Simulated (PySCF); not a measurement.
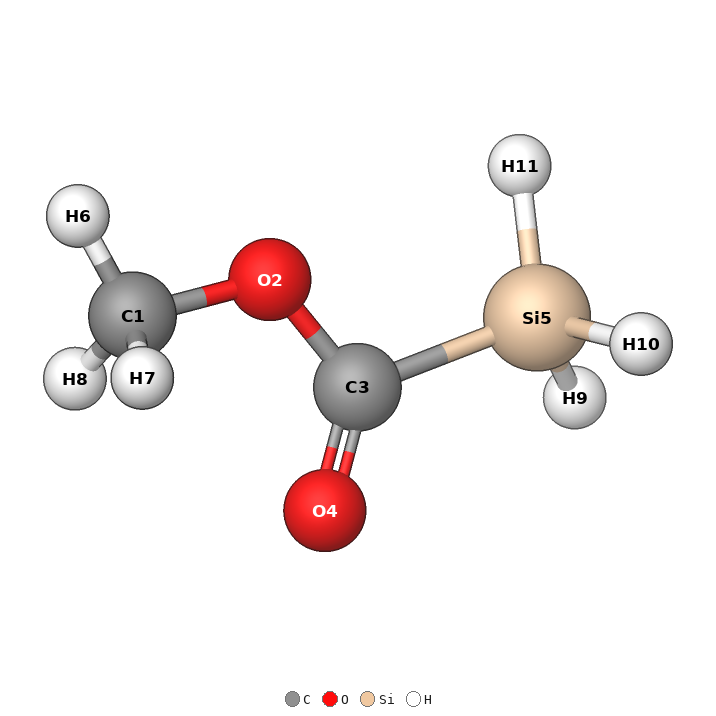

Geometry: an end point of a reaction path computed with GFN2-xTB. Electric field gradients from the ground-state density, B3LYP/pcJ-1 (PySCF 2.14.0), non-relativistic apart from any core potentials.

Give the largest field-gradient component, the quadrupole coupling constant and the asymmetry for 17O at O2 (Q = −25.6 mb), 17O at O4 (Q = −25.6 mb), 2H at H6 (Q = 2.86 mb), 2H at H7 (Q = 2.86 mb), 2H at H8 (Q = 2.86 mb), 2H at H9 (Q = 2.86 mb).

| atom | V_zz (a.u.) | e²qQ/h (MHz) | η |
| --- | --- | --- | --- |
| O2 | 1.675 | −10.07 | 0.27 |
| O4 | −1.577 | 9.49 | 0.30 |
| H6 | 0.296 | 0.199 | 0.08 |
| H7 | 0.286 | 0.192 | 0.11 |
| H8 | 0.286 | 0.192 | 0.11 |
| H9 | 0.160 | 0.108 | 0.01 |

Cost: the B3LYP/pcJ-1 indirect spin-spin coupling run behind this (11 atoms in its input) took 15 s of wall time on one thread of Arm Neoverse V2, with a peak memory of 0.82 GiB. The host was shared, so the time is rough.
